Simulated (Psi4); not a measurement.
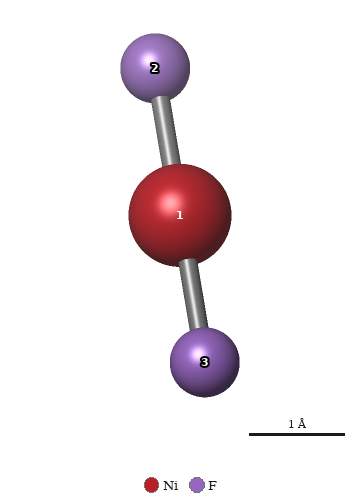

The input geometry (ball-and-stick view, seen at an oblique angle; atoms are numbered from 1 in the order of the input). Sticks mark near contacts.

**Run report: NiF₂ (charge −1), single-point calculation**

NiF₂, charge −1, multiplicity 2, computed with B2PLYP/aug-cc-pVDZ, UKS (Psi4 1.11).

The geometry is that of the parent species in another charge or spin state. The geometry comes from this level: GFN2-xTB.

## The program's output
```
=> Loading Basis Set <=

    Name: AUG-CC-PVDZ
    Role: ORBITAL
    Keyword: BASIS

         ---------------------------------------------------------
                                   SCF
                              UKS Reference
                        1 Threads,   1525 MiB Core
         ---------------------------------------------------------

  ==> Geometry <==

    Molecular point group: c1
    Full point group: C1

    Geometry (in Bohr), charge = -1, multiplicity = 2:

       Center              X                  Y                   Z               Mass
    ------------   -----------------  -----------------  -----------------  -----------------
         NI          -0.000453530000    -0.000264560000    -0.000566920000    57.935342410000
         F           -0.031841890000    -0.039533070000     3.168125850000    18.998403162730
         F            0.032295420000     0.039797630000    -3.167577830000    18.998403162730

  Running in c1 symmetry.

  Rotational constants: A = 3136521.93970  B =      0.15784  C =      0.15784 [cm^-1]
  Rotational constants: A = 94030562187.39688  B =   4731.79054  C =   4731.79030 [MHz]
  Nuclear repulsion =  171.860767601425351

  Charge       = -1
  Multiplicity = 2
  Electrons    = 47
  Nalpha       = 24
  Nbeta        = 23

  ==> Algorithm <==

  SCF Algorithm Type is PK.
  DIIS enabled.
  MOM disabled.
  Fractional occupation disabled.
  Guess Type is SAD.
  Energy threshold   = 1.00e-09
  Density threshold  = 1.00e-08
  Integral threshold = 1.00e-12

  ==> Primary Basis <==

  Basis Set: AUG-CC-PVDZ
    Blend: AUG-CC-PVDZ
    Number of shells: 37
    Number of basis functions: 105
    Number of Cartesian functions: 119
    Spherical Harmonics?: true
    Max angular momentum: 3

  ==> DFT Potential <==

   => LibXC <=

    Version 7.1.2

   => Composite Functional: B2PLYP <=

    B2PLYP Double Hybrid Exchange-Correlation Functional

    Deriv               =              1
    GGA                 =           TRUE
    Meta                =          FALSE

    Exchange Hybrid     =           TRUE
    MP2 Hybrid          =           TRUE

   => Exchange Functionals <=

    0.4700     XC_GGA_X_B88

   => Exact (HF) Exchange <=

    0.5300               HF

   => Correlation Functionals <=

    0.7300     XC_GGA_C_LYP

   => MP2 Correlation <=

    0.2700       MP2

   => LibXC Density Thresholds  <==

    XC_GGA_C_LYP:  1.00E-14
    XC_GGA_X_B88:  1.00E-15

   => Molecular Quadrature <=

    Radial Scheme          =       TREUTLER
    Pruning Scheme         =           NONE
    Nuclear Scheme         =       TREUTLER

    Blocking Scheme        =         OCTREE
    BS radius alpha        =              1
    Pruning alpha          =              1
    Radial Points          =             99
    Spherical Points       =            590
    Total Points           =         171551
    Total Blocks           =           1381
    Max Points             =            256
    Max Functions          =            105
    Weights Tolerance      =       1.00E-15

  ==> Integral Setup <==

  Using in-core PK algorithm.
   Calculation information:
      Number of atoms:                   3
      Number of AO shells:              37
      Number of primitives:            228
      Number of atomic orbitals:       119
      Number of basis functions:       105

      Integral cutoff                 1.00e-12
      Number of threads:                 1

  Performing in-core PK
  Using 30974790 doubles for integral storage.
  We computed 238662 shell quartets total.
  Whereas there are 247456 unique shell quartets.

  ==> DiskJK: Disk-Based J/K Matrices <==

    J tasked:                  Yes
    K tasked:                  Yes
    wK tasked:                  No
    Memory [MiB]:              927
    Schwarz Cutoff:          1E-12

  Cached 33.4% of DFT collocation blocks in 0.151 [GiB].

  Minimum eigenvalue in the overlap matrix is 1.2795782144E-03.
  Reciprocal condition number of the overlap matrix is 2.6348569948E-04.
    Using symmetric orthogonalization.

  ==> Pre-Iterations <==

  SCF Guess: Superposition of Atomic Densities via on-the-fly atomic UHF (no occupation information).

   -------------------------
    Irrep   Nso     Nmo
   -------------------------
     A        105     105
   -------------------------
    Total     105     105
   -------------------------

  ==> Iterations <==

                        Total Energy        Delta E     RMS |[F,P]|

   @UKS iter SAD: -1704.94746290377930   -1.70495e+03   0.00000e+00
   @UKS iter   1: -1703.11057979035081    1.83688e+00   4.16072e-02 DIIS/ADIIS
   @UKS iter   2: -1670.89018336866638    3.22204e+01   7.96636e-02 DIIS/ADIIS
   @UKS iter   3: -1707.02512006393795   -3.61349e+01   1.59002e-02 DIIS/ADIIS
   @UKS iter   4: -1707.29247592908291   -2.67356e-01   8.16511e-03 DIIS/ADIIS
   @UKS iter   5: -1707.49017409940689   -1.97698e-01   8.86209e-04 DIIS/ADIIS
   @UKS iter   6: -1707.49344338025253   -3.26928e-03   1.18301e-03 DIIS/ADIIS
   @UKS iter   7: -1707.49770479941981   -4.26142e-03   3.04756e-04 DIIS/ADIIS
   @UKS iter   8: -1707.49873831058312   -1.03351e-03   1.49747e-04 DIIS/ADIIS
   @UKS iter   9: -1707.49913438208591   -3.96072e-04   7.66749e-05 DIIS
   @UKS iter  10: -1707.49955089779655   -4.16516e-04   7.29034e-05 DIIS
   @UKS iter  11: -1707.49994237940086   -3.91482e-04   7.63787e-05 DIIS
   @UKS iter  12: -1707.50054997226562   -6.07593e-04   9.74191e-05 DIIS
   @UKS iter  13: -1707.50058895306756   -3.89808e-05   1.64589e-05 DIIS
   @UKS iter  14: -1707.50062544452612   -3.64915e-05   1.77926e-05 DIIS
   @UKS iter  15: -1707.50062645821708   -1.01369e-06   3.46883e-06 DIIS
   @UKS iter  16: -1707.50062743187186   -9.73655e-07   1.99986e-06 DIIS
   @UKS iter  17: -1707.50062754911596   -1.17244e-07   2.30181e-07 DIIS
   @UKS iter  18: -1707.50062755065642   -1.54046e-09   1.05424e-07 DIIS
   @UKS iter  19: -1707.50062755066506   -8.64020e-12   3.82666e-08 DIIS
   @UKS iter  20: -1707.50062755070599   -4.09273e-11   6.22404e-09 DIIS
  Energy and wave function converged.

  ==> Post-Iterations <==

   Electrons on quadrature grid:
      Nalpha   =   23.9999998154 ; deviation = -1.846e-07
      Nbeta    =   22.9999999097 ; deviation = -9.033e-08
      Ntotal   =   46.9999997250 ; deviation = -2.750e-07

   @Spin Contamination Metric:   2.174425985E-01
   @S^2 Expected:                7.500000000E-01
   @S^2 Observed:                9.674425985E-01
   @S   Expected:                5.000000000E-01
   @S   Observed:                5.000000000E-01

    Orbital Energies [Eh]
    ---------------------

    Alpha Occupied:

       1A   -301.977172     2A    -36.403296     3A    -31.677855
       4A    -31.662797     5A    -31.635898     6A    -25.090819
       7A    -25.090706     8A     -4.153350     9A     -2.716318
      10A     -2.673238    11A     -2.617604    12A     -1.063000
      13A     -1.050793    14A     -0.345786    15A     -0.322974
      16A     -0.291021    17A     -0.261604    18A     -0.252971
      19A     -0.248274    20A     -0.184316    21A     -0.180753
      22A     -0.178884    23A     -0.143093    24A     -0.128424

    Alpha Virtual:

      25A      0.116592    26A      0.122406    27A      0.122876
      28A      0.125652    29A      0.216088    30A      0.238882
      31A      0.239246    32A      0.240092    33A      0.241781
      34A      0.241783    35A      0.242533    36A      0.243046
      37A      0.264556    38A      0.406254    39A      0.420039
      40A      0.468033    41A      0.470204    42A      0.482240
      43A      0.492428    44A      0.510790    45A      0.512253
      46A      0.536585    47A      0.598752    48A      0.606461
      49A      0.606479    50A      0.708157    51A      0.717848
      52A      0.726838    53A      0.905413    54A      0.918189
      55A      1.324372    56A      1.324398    57A      1.476772
      58A      1.479362    59A      1.489314    60A      1.514752
      61A      1.514754    62A      1.599475    63A      1.599500
      64A      1.638340    65A      1.646943    66A      1.667538
      67A      1.752132    68A      1.758195    69A      1.778502
      70A      1.800400    71A      1.867049    72A      1.875017
      73A      1.875473    74A      1.875709    75A      1.915859
      76A      2.120178    77A      2.263457    78A      2.274315
      79A      2.275175    80A      2.490876    81A      2.536533
      82A      2.586098    83A      2.599383    84A      2.655359
      85A      2.689061    86A      3.114205    87A      3.712767
      88A      4.480537    89A      4.882382    90A      4.882409
      91A      4.893160    92A      4.893168    93A      4.999121
      94A      5.002654    95A      5.098070    96A      5.102005
      97A      5.134181    98A      5.140850    99A      5.385183
     100A      5.385187   101A      5.439057   102A      5.440202
     103A      5.787581   104A      5.835091   105A      6.055874

    Beta Occupied:

       1A   -301.976452     2A    -36.359942     3A    -31.622434
       4A    -31.621326     5A    -31.614439     6A    -25.088983
       7A    -25.088876     8A     -4.052759     9A     -2.560876
      10A     -2.552345    11A     -2.550879    12A     -1.057954
      13A     -1.045558    14A     -0.317552    15A     -0.279153
      16A     -0.257763    17A     -0.247578    18A     -0.246700
      19A     -0.239729    20A     -0.137981    21A     -0.129765
      22A     -0.111733    23A     -0.007650

    Beta Virtual:

      24A      0.122044    25A      0.122091    26A      0.122101
      27A      0.126584    28A      0.232053    29A      0.232745
      30A      0.240080    31A      0.241243    32A      0.241471
      33A      0.241582    34A      0.244042    35A      0.249013
      36A      0.264546    37A      0.323372    38A      0.419876
      39A      0.436790    40A      0.469860    41A      0.470359
      42A      0.480724    43A      0.483754    44A      0.513069
      45A      0.513527    46A      0.538265    47A      0.598373
      48A      0.603408    49A      0.605329    50A      0.710180
      51A      0.725632    52A      0.745469    53A      0.909554
      54A      0.920800    55A      1.324777    56A      1.324962
      57A      1.486920    58A      1.488802    59A      1.489429
      60A      1.514555    61A      1.514558    62A      1.592600
      63A      1.592627    64A      1.649710    65A      1.661449
      66A      1.674500    67A      1.759017    68A      1.759217
      69A      1.795966    70A      1.808274    71A      1.877811
      72A      1.880427    73A      1.880876    74A      1.888130
      75A      1.920855    76A      2.136605    77A      2.275852
      78A      2.296050    79A      2.299030    80A      2.509029
      81A      2.546455    82A      2.601487    83A      2.603826
      84A      2.702932    85A      2.754466    86A      3.141062
      87A      3.736019    88A      4.514705    89A      4.888175
      90A      4.888244    91A      4.897144    92A      4.897151
      93A      5.002453    94A      5.003314    95A      5.102026
      96A      5.102778    97A      5.136087    98A      5.147326
      99A      5.413656   100A      5.413739   101A      5.513953
     102A      5.516637   103A      5.878988   104A      5.910711
     105A      6.132515

    Final Occupation by Irrep:
              A
    DOCC [    23 ]
    SOCC [     1 ]
    NA   [    24 ]
    NB   [    23 ]

  @UKS Final Energy: -1707.50062755070599

   => Energetics <=

    Nuclear Repulsion Energy =            171.8607676014253514
    One-Electron Energy =               -2730.6156805411260393
    Two-Electron Energy =                 891.5224434242766165
    DFT Exchange-Correlation Energy =     -40.2681580352818855
    Empirical Dispersion Energy =           0.0000000000000000
    VV10 Nonlocal Energy =                  0.0000000000000000
    Total Energy =                      -1707.5006275507059854

  UHF NO Occupations:
  HONO-2 :   22  A 1.9993870
  HONO-1 :   23  A 1.8869199
  HONO-0 :   24  A 1.0000000
  LUNO+0 :   25  A 0.1130801
  LUNO+1 :   26  A 0.0006130
  LUNO+2 :   27  A 0.0004080
  LUNO+3 :   28  A 0.0002791

Computation Completed

Properties will be evaluated at   0.000000,   0.000000,   0.000000 [a0]

Properties computed using the SCF density matrix

 Multipole Moments:

 ------------------------------------------------------------------------------------
     Multipole            Electronic (a.u.)      Nuclear  (a.u.)        Total (a.u.)
 ------------------------------------------------------------------------------------

 L = 1.  Multiply by 2.5417464519 to convert [e a0] to [Debye]
 Dipole X            :          0.0089359           -0.0086171            0.0003188
 Dipole Y            :          0.0051023           -0.0050266            0.0000757
 Dipole Z            :          0.0096822           -0.0109416           -0.0012593
 Magnitude           :                                                    0.0013013

 ------------------------------------------------------------------------------------

	total time  =         77 seconds =       1.28 minutes

   => Loading Basis Set <=

    Name: (AUG-CC-PVDZ AUX)
    Role: RIFIT
    Keyword: DF_BASIS_MP2

	 --------------------------------------------------------
	                          DF-MP2
	      2nd-Order Density-Fitted Moller-Plesset Theory
	              UMP2 Wavefunction,   1 Threads

	 --------------------------------------------------------

	 --------------------------------------------------------
	                 NBF =   105, NAUX =   460
	 --------------------------------------------------------
	   CLASS    FOCC     OCC    AOCC    AVIR     VIR    FVIR
	   ALPHA       7      24      17      81      81       0
	    BETA       7      23      16      82      82       0
	 --------------------------------------------------------

	-----------------------------------------------------------
	 ==================> DF-MP2 Energies <====================
	-----------------------------------------------------------
	 Reference Energy          =   -1707.5006275507059854 [Eh]
	 Singles Energy            =      -0.0000000000000000 [Eh]
	 Same-Spin Energy          =      -0.4341211972243819 [Eh]
	 Opposite-Spin Energy      =      -0.8903039822564849 [Eh]
	 Correlation Energy        =      -1.3244251794808668 [Eh]
	 Total Energy              =   -1708.8250527301868260 [Eh]
	-----------------------------------------------------------
	 ================> DF-SCS-MP2 Energies <==================
	-----------------------------------------------------------
	 SCS Same-Spin Scale       =       0.3333333333333333 [-]
	 SCS Opposite-Spin Scale   =       1.2000000000000000 [-]
	 SCS Same-Spin Energy      =      -0.1447070657414606 [Eh]
	 SCS Opposite-Spin Energy  =      -1.0683647787077819 [Eh]
	 SCS Correlation Energy    =      -1.2130718444492425 [Eh]
	 SCS Total Energy          =   -1708.7136993951551176 [Eh]
	-----------------------------------------------------------

    B2PLYP Energy Summary
    ---------------------
    DFT Reference Energy                  = -1707.5006275507059854
    Scaled MP2 Correlation                =    -0.3575947984598341
    @Final double-hybrid DFT total energy = -1707.8582223491657714

	total time  =          2 seconds =       0.03 minutes
```

## Standard output
```
E = -1707.858222349
B2PLYP DOUBLE-HYBRID CORRECTION ENERGY             -0.3575947985
B2PLYP TOTAL ENERGY                             -1707.8582223492
CURRENT ENERGY                                  -1707.8582223492
CURRENT REFERENCE ENERGY                        -1707.5006275507
DD SOLVATION ENERGY                                 0.0000000000
DFT FUNCTIONAL TOTAL ENERGY                     -1707.5006275507
DFT TOTAL ENERGY                                -1707.8582223492
DFT VV10 ENERGY                                     0.0000000000
DFT XC ENERGY                                     -40.2681580353
DOUBLE-HYBRID CORRECTION ENERGY                    -0.3575947985
GRID ELECTRONS ALPHA                               23.9999998154
GRID ELECTRONS BETA                                22.9999999097
GRID ELECTRONS TOTAL                               46.9999997250
NUCLEAR REPULSION ENERGY                          171.8607676014
ONE-ELECTRON ENERGY                             -2730.6156805411
PCM POLARIZATION ENERGY                             0.0000000000
PE ENERGY                                           0.0000000000
SCF ITERATION ENERGY                            -1707.5006275507
SCF ITERATIONS                                     20.0000000000
SCF TOTAL ENERGY                                -1707.5006275507
TWO-ELECTRON ENERGY                               891.5224434243
XC GRID RADIAL POINTS                              99.0000000000
XC GRID SPHERICAL POINTS                          590.0000000000
XC GRID TOTAL POINTS                           171551.0000000000
```

This output came from the following input.

## Input file (run.py)
```python
import psi4

psi4.set_memory('1600 MB')
psi4.set_num_threads(1)
psi4.core.set_output_file('psi4.out', False)

geom = psi4.geometry("""
-1 2
Ni    -0.00045353    -0.00026456    -0.00056692
F     -0.03184189    -0.03953307     3.16812585
F      0.03229542     0.03979763    -3.16757783
units au
symmetry c1
no_reorient
no_com
""")

options = {'reference': 'uks', 'puream': True, 'e_convergence': 1e-09, 'd_convergence': 1e-08, 'scf_type': 'pk', 'dft_radial_points': 99, 'dft_spherical_points': 590, 'num_frozen_docc': 7, 'maxiter': 200}
psi4.set_options(options)

e, wfn = psi4.energy('b2plyp/aug-cc-pVDZ', return_wfn=True)
print('E =', round(e, 9))
for k, v in sorted(psi4.core.scalar_variables().items()):
    print(f'{k:45s} {v:18.10f}')
```

Run as:
```bash
python run.py
```

## Summary

| quantity | value |
| --- | --- |
| outcome | converged |
| total energy | −1707.858222 hartree |
| SCF energy | −1707.500628 hartree |
| basis functions | 105 |
| ⟨S²⟩ | 0.967 |
| hardware | 1 thread of AMD EPYC (Zen 3), 24 GiB of memory available, shared host |
| wall time | 80 s |
| peak memory | 1.6 GiB |

## Remarks

The record of the run, not the program, notes: spin contaminated. ⟨S²⟩ is 0.97 against 0.75 for a pure state: the solution is spin-contaminated.
